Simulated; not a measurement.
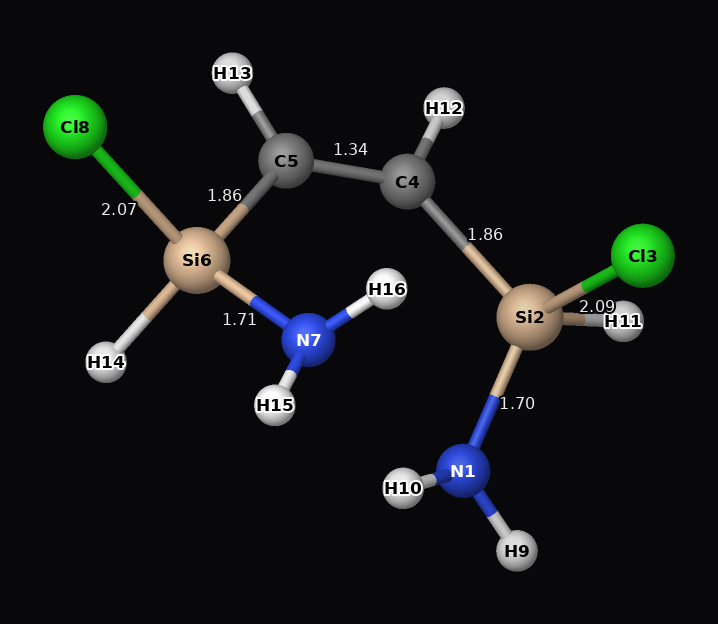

The numbers beside the sticks are distances in Å. Sticks don't show bond order. The computed structure is the end point of a PBE0-D4/def2-TZVP optimisation.

Assign a bond order to each marked bond.

Answer. N1–Si2 single; Si2–Cl3 single; Si2–C4 single; C4–C5 double; C5–Si6 single; Si6–N7 single; Si6–Cl8 single.

Give the structure as SMILES.

Answer. N[Si@H](Cl)/C=C\[Si@@H](N)Cl

Run time: the PBE0-D4/def2-TZVP relaxation behind this needed 2.6 min of wall time on one NVIDIA H100 GPU, with 3 threads (processor not recorded). Shared GPU; development build.
